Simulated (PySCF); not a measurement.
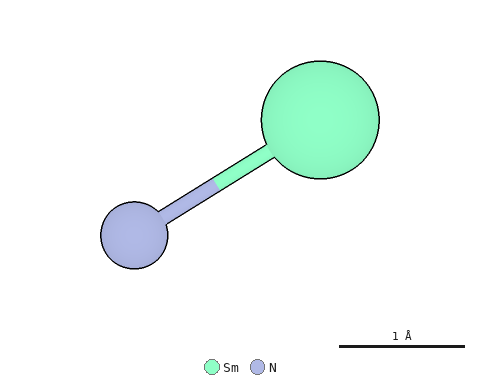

A diatomic species, drawn at its PBE0/x2c-SVPall (UKS) bond length. The species is neutral and a spin sextet. Singly occupied orbitals: π↑↑ δ↑ φ↑↑. Program: PySCF 2.14.0; spin-free X2C-1e, Gaussian nucleus.

Give the equilibrium distance, the harmonic wavenumber and the dissociation energy to ground-configuration atoms with MN15/x2c-SVPall (UKS); PBE/x2c-SVPall (UKS); PBE0/x2c-SVPall (UKS); r2SCAN/x2c-SVPall (UKS); r2SCANh/x2c-SVPall (UKS).

The species is SmN.

| level | r_e (Å) | ω_e (cm⁻¹) | D_e (eV) |
| --- | --- | --- | --- |
| MN15/x2c-SVPall (UKS) | 1.774 | 663 | 1.98 |
| PBE/x2c-SVPall (UKS) | 1.782 | 775 | 3.68 |
| PBE0/x2c-SVPall (UKS) | 1.751 | 829 | 2.73 |
| r2SCAN/x2c-SVPall (UKS) | 1.770 | 806 | 3.41 |
| r2SCANh/x2c-SVPall (UKS) | 1.761 | 821 | 3.03 |

The determinant isn't a pure spin state (⟨S²⟩ up to 9.27).
